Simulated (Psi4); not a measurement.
## Field calculation of C$_{2}$H$_{4}$Si

The run: field calculation of C$_{2}$H$_{4}$Si, multiplicity 3, SMILES C=C[SiH]. Method and program: PBE0-DH/LANL2DZ, UKS, core potentials LANL2DZ, in an applied electric field (Psi4 1.11).

The geometry comes from this level: GFN2-xTB.

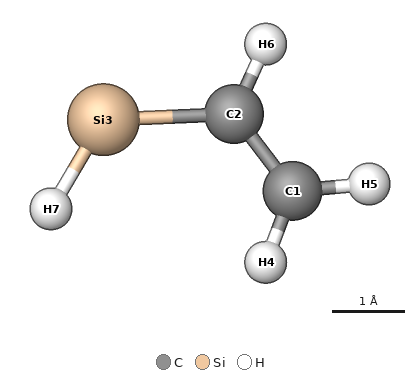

**Figure 1.** The structure (ball-and-stick view, seen on its broad side; atoms are numbered from 1 in the order of the input).

## Summary

```tsv
quantity	value
outcome	converged
total energy	−82.233115 hartree
SCF energy	−82.202122 hartree
basis functions	34
⟨S²⟩	2.049
hardware	1 thread of AMD EPYC (Zen 3), 24 GiB of memory available, shared host
wall time	8.4 s
peak memory	0.35 GiB
```

## Notes

Settings chosen away from the usual ones: dft_nuclear_scheme set to becke.

## Input (job.py)
```python
import psi4

psi4.set_memory(1600000000)
psi4.set_num_threads(1)
psi4.set_output_file('run.log', False)

mol = psi4.geometry("""
0 3
C     -1.25644111     0.76184309    -1.25011052
C     -0.08242985     0.74421194     1.01085230
Si     2.28755127    -1.59349266     1.95403350
H     -0.86591030    -0.63031815    -2.68337330
H     -2.63945607     2.17953452    -1.71999092
H     -0.56170219     2.20047269     2.36733551
H      3.11838826    -3.66225144     0.32123454
units au
symmetry c1
no_reorient
no_com
""")

psi4.set_options({
    'reference': 'uks',
    'scf_type': 'pk',
    'num_frozen_docc': 0,
    'perturb_h': True,
    'perturb_with': 'dipole',
    'perturb_dipole': [0.001, 0.0, 0.0],
    'dft_nuclear_scheme': 'becke',
})

result, w = psi4.energy("pbe0-dh/LANL2DZ", return_wfn=True)
print(f'pbe0-dh/LANL2DZ energy: {result:.10f} Eh')
for k, v in sorted(psi4.core.scalar_variables().items()):
    print(f'{k:45s} {v:18.10f}')
```

Launch command:
```bash
python job.py
```

## Output
```
h
    h
    h

    -----------------------------------------------------------------------

    Memory:     1.5 GiB
    Threads:    1
                ecpint, einsums, f̶o̶r̶t̶e̶, gauxc, gcp, g̶d̶m̶a̶, geometric, g̶p̶u̶_̶d̶f̶c̶c̶,
                i̶n̶t̶e̶g̶r̶a̶t̶o̶r̶x̶x̶, i̶p̶i̶, libefp, m̶d̶i̶, m̶p̶2̶d̶, m̶r̶c̶c̶, ooo,
                o̶p̶e̶n̶f̶e̶r̶m̶i̶o̶n̶p̶s̶i̶4̶, pcmsolver, p̶s̶i̶4̶f̶o̶c̶k̶c̶i̶, p̶s̶i̶x̶a̶s̶,
                p̶y̶e̶i̶n̶s̶u̶m̶s̶, r̶e̶s̶p̶, s̶i̶m̶i̶n̶t̶, s̶n̶s̶m̶p̶2̶,
                v̶2̶r̶d̶m̶_̶c̶a̶s̶s̶c̶f̶

   => Loading Basis Set <=

    Name: LANL2DZ
    Role: ORBITAL
    Keyword: BASIS

    !!!  WARNING: ECP capability is in beta. Please check occupations closely.  !!!

         ---------------------------------------------------------
                                   SCF
                              UKS Reference
                        1 Threads,   1525 MiB Core
         ---------------------------------------------------------

  ==> Geometry <==

    Molecular point group: c1
    Full point group: C1

    Geometry (in Bohr), charge = 0, multiplicity = 3:

       Center              X                  Y                   Z               Mass
    ------------   -----------------  -----------------  -----------------  -----------------
         C           -1.256441110000     0.761843090000    -1.250110520000    12.000000000000
         C           -0.082429850000     0.744211940000     1.010852300000    12.000000000000
         SI           2.287551270000    -1.593492660000     1.954033500000    27.976926534650
         H           -0.865910300000    -0.630318150000    -2.683373300000     1.007825032230
         H           -2.639456070000     2.179534520000    -1.719990920000     1.007825032230
         H           -0.561702190000     2.200472690000     2.367335510000     1.007825032230
         H            3.118388260000    -3.662251440000     0.321234540000     1.007825032230

  Running in c1 symmetry.

  Rotational constants: A =      1.40887  B =      0.14951  C =      0.13516 [cm^-1]
  Rotational constants: A =  42236.92409  B =   4482.09341  C =   4052.09387 [MHz]
  Nuclear repulsion =   45.586945271468068

  Charge       = 0
  Multiplicity = 3
  Electrons    = 20
  Nalpha       = 11
  Nbeta        = 9

  ==> Algorithm <==

  SCF Algorithm Type is PK.
  DIIS enabled.
  MOM disabled.
  Fractional occupation disabled.
  Guess Type is SAD.
  Energy threshold   = 1.00e-06
  Density threshold  = 1.00e-06
  Integral threshold = 1.00e-12

  ==> Primary Basis <==

  Basis Set: LANL2DZ
    Blend: LANL2DZ
    Number of shells: 22
    Number of basis functions: 34
    Number of Cartesian functions: 34
    Spherical Harmonics?: false
    Max angular momentum: 1

  Core potential: LANL2DZ
    Number of shells: 3
    Number of ECP primitives: 16
    Number of ECP core electrons: 10
    Max angular momentum: 2

  ==> DFT Potential <==

   => LibXC <=

    Version 7.1.2

   => Composite Functional: PBE0-DH <=

    PBE0-DH Double Hybrid Exchange-Correlation Functional

    Deriv               =              1
    GGA                 =           TRUE
    Meta                =          FALSE

    Exchange Hybrid     =           TRUE
    MP2 Hybrid          =           TRUE

   => Exchange Functionals <=

    0.5000     XC_GGA_X_PBE

   => Exact (HF) Exchange <=

    0.5000               HF

   => Correlation Functionals <=

    0.8750     XC_GGA_C_PBE

   => MP2 Correlation <=

    0.1250       MP2

   => LibXC Density Thresholds  <==

    XC_GGA_C_PBE:  1.00E-12
    XC_GGA_X_PBE:  1.00E-15

   => Molecular Quadrature <=

    Radial Scheme          =       TREUTLER
    Pruning Scheme         =           NONE
    Nuclear Scheme         =          BECKE

    Blocking Scheme        =         OCTREE
    BS radius alpha        =              1
    Pruning alpha          =              1
    Radial Points          =             75
    Spherical Points       =            302
    Total Points           =         150433
    Total Blocks           =           1200
    Max Points             =            255
    Max Functions          =             34
    Weights Tolerance      =       1.00E-15

  ==> Integral Setup <==

  Using in-core PK algorithm.
   Calculation information:
      Number of atoms:                   7
      Number of AO shells:              22
      Number of primitives:             52
      Number of atomic orbitals:        34
      Number of basis functions:        34

      Integral cutoff                 1.00e-12
      Number of threads:                 1

  Performing in-core PK
  Using 354620 doubles for integral storage.
  We computed 31973 shell quartets total.
  Whereas there are 32131 unique shell quartets.

  ==> DiskJK: Disk-Based J/K Matrices <==

    J tasked:                  Yes
    K tasked:                  Yes
    wK tasked:                  No
    Memory [MiB]:              999
    Schwarz Cutoff:          1E-12

  Cached 100.0% of DFT collocation blocks in 0.141 [GiB].

  Perturbing V by 0.001000 mu(x).
  Minimum eigenvalue in the overlap matrix is 5.3359472936E-03.
  Reciprocal condition number of the overlap matrix is 1.1535501323E-03.
    Using symmetric orthogonalization.

  ==> Pre-Iterations <==

  SCF Guess: Superposition of Atomic Densities via on-the-fly atomic UHF (no occupation information).

   -------------------------
    Irrep   Nso     Nmo
   -------------------------
     A         34      34
   -------------------------
    Total      34      34
   -------------------------

  ==> Iterations <==

                        Total Energy        Delta E     RMS |[F,P]|

   @UKS iter SAD:   -81.37146910037684   -8.13715e+01   0.00000e+00
   @UKS iter   1:   -81.83723440116073   -4.65765e-01   1.93154e-02 ADIIS/DIIS
   @UKS iter   2:   -81.37502093450959    4.62213e-01   2.98147e-02 ADIIS/DIIS
   @UKS iter   3:   -82.18334941411057   -8.08328e-01   2.39471e-03 ADIIS/DIIS
   @UKS iter   4:   -82.19694861378912   -1.35992e-02   1.28284e-03 ADIIS/DIIS
   @UKS iter   5:   -82.20058254034593   -3.63393e-03   7.08749e-04 ADIIS/DIIS
   @UKS iter   6:   -82.20193279141391   -1.35025e-03   3.08305e-04 ADIIS/DIIS
   @UKS iter   7:   -82.20210616845084   -1.73377e-04   9.97610e-05 DIIS
   @UKS iter   8:   -82.20211980367242   -1.36352e-05   2.39265e-05 DIIS
   @UKS iter   9:   -82.20212175943695   -1.95576e-06   8.90181e-06 DIIS
   @UKS iter  10:   -82.20212221006196   -4.50625e-07   5.10276e-06 DIIS
   @UKS iter  11:   -82.20212243248459   -2.22423e-07   2.58762e-06 DIIS
   @UKS iter  12:   -82.20212248937986   -5.68953e-08   4.86737e-07 DIIS
  Energy and wave function converged.

  ==> Post-Iterations <==

   Electrons on quadrature grid:
      Nalpha   =   11.0000721484 ; deviation = 7.215e-05
      Nbeta    =    9.0000350072 ; deviation = 3.501e-05
      Ntotal   =   20.0001071556 ; deviation = 1.072e-04

   @Spin Contamination Metric:   4.891211663E-02
   @S^2 Expected:                2.000000000E+00
   @S^2 Observed:                2.048912117E+00
   @S   Expected:                1.000000000E+00
   @S   Observed:                1.000000000E+00

    Orbital Energies [Eh]
    ---------------------

    Alpha Occupied:

       1A    -10.583602     2A    -10.582009     3A     -0.892450
       4A     -0.692010     5A     -0.600219     6A     -0.531758
       7A     -0.489346     8A     -0.404905     9A     -0.360945
      10A     -0.305479    11A     -0.232304

    Alpha Virtual:

      12A      0.045282    13A      0.083233    14A      0.125115
      15A      0.204271    16A      0.231919    17A      0.264795
      18A      0.328053    19A      0.351613    20A      0.353223
      21A      0.380291    22A      0.400382    23A      0.407099
      24A      0.436597    25A      0.486011    26A      0.517545
      27A      0.703515    28A      0.895368    29A      1.091470
      30A      1.139493    31A      1.214053    32A      1.316655
      33A      1.391605    34A      7.170619

    Beta Occupied:

       1A    -10.586163     2A    -10.575366     3A     -0.882959
       4A     -0.674889     5A     -0.566705     6A     -0.509688
       7A     -0.476578     8A     -0.392975     9A     -0.339246

    Beta Virtual:

      10A     -0.061426    11A     -0.024269    12A      0.070123
      13A      0.106736    14A      0.161303    15A      0.212486
      16A      0.243831    17A      0.271596    18A      0.333213
      19A      0.382489    20A      0.391567    21A      0.392061
      22A      0.419174    23A      0.442048    24A      0.453828
      25A      0.489299    26A      0.550196    27A      0.712005
      28A      0.903358    29A      1.097983    30A      1.151459
      31A      1.216695    32A      1.319407    33A      1.393792
      34A      7.195706

    Final Occupation by Irrep:
              A
    DOCC [     9 ]
    SOCC [     2 ]
    NA   [    11 ]
    NB   [     9 ]

  @UKS Final Energy:   -82.20212248937986

   => Energetics <=

    Nuclear Repulsion Energy =             45.5869452714680676
    One-Electron Energy =                -199.9936831369522565
    Two-Electron Energy =                  79.0840051230064063
    DFT Exchange-Correlation Energy =      -6.8793897469020830
    Empirical Dispersion Energy =           0.0000000000000000
    VV10 Nonlocal Energy =                  0.0000000000000000
    Total Energy =                        -82.2021224893798603

  UHF NO Occupations:
  HONO-2 :    9  A 1.9772823
  HONO-1 :   10  A 1.0000000
  HONO-0 :   11  A 1.0000000
  LUNO+0 :   12  A 0.0227177
  LUNO+1 :   13  A 0.0012545
  LUNO+2 :   14  A 0.0003325
  LUNO+3 :   15  A 0.0002212

Computation Completed

Properties will be evaluated at   0.000000,   0.000000,   0.000000 [a0]

Properties computed using the SCF density matrix

 Multipole Moments:

 ------------------------------------------------------------------------------------
     Multipole            Electronic (a.u.)      Nuclear  (a.u.)        Total (a.u.)
 ------------------------------------------------------------------------------------

 L = 1.  Multiply by 2.5417464519 to convert [e a0] to [Debye]
 Dipole X            :         -0.3187808            0.1682990           -0.1504817
 Dipole Y            :         -2.6409108            2.7497972            0.1088864
 Dipole Z            :         -4.7531221            4.6657905           -0.0873316
 Magnitude           :                                                    0.2052506

 ------------------------------------------------------------------------------------

	total time  =          6 seconds =       0.10 minutes

   => Loading Basis Set <=

    Name: (LANL2DZ AUX)
    Role: RIFIT
    Keyword: DF_BASIS_MP2

	 --------------------------------------------------------
	                          DF-MP2
	      2nd-Order Density-Fitted Moller-Plesset Theory
	              UMP2 Wavefunction,   1 Threads

	 --------------------------------------------------------

	 --------------------------------------------------------
	                 NBF =    34, NAUX =   673
	 --------------------------------------------------------
	   CLASS    FOCC     OCC    AOCC    AVIR     VIR    FVIR
	   ALPHA       0      11      11      23      23       0
	    BETA       0       9       9      25      25       0
	 --------------------------------------------------------

	-----------------------------------------------------------
	 ==================> DF-MP2 Energies <====================
	-----------------------------------------------------------
	 Reference Energy          =     -82.2021224893798603 [Eh]
	 Singles Energy            =      -0.0000000000000000 [Eh]
	 Same-Spin Energy          =      -0.0531283040530358 [Eh]
	 Opposite-Spin Energy      =      -0.1948108214578045 [Eh]
	 Correlation Energy        =      -0.2479391255108403 [Eh]
	 Total Energy              =     -82.4500616148907000 [Eh]
	-----------------------------------------------------------
	 ================> DF-SCS-MP2 Energies <==================
	-----------------------------------------------------------
	 SCS Same-Spin Scale       =       0.3333333333333333 [-]
	 SCS Opposite-Spin Scale   =       1.2000000000000000 [-]
	 SCS Same-Spin Energy      =      -0.0177094346843453 [Eh]
	 SCS Opposite-Spin Energy  =      -0.2337729857493654 [Eh]
	 SCS Correlation Energy    =      -0.2514824204337107 [Eh]
	 SCS Total Energy          =     -82.4536049098135777 [Eh]
	-----------------------------------------------------------

    PBE0-DH Energy Summary
    ----------------------
    DFT Reference Energy                  =   -82.2021224893798603
    Scaled MP2 Correlation                =    -0.0309923906888550
    @Final double-hybrid DFT total energy =   -82.2331148800687117

	total time  =          1 seconds =       0.02 minutes
```
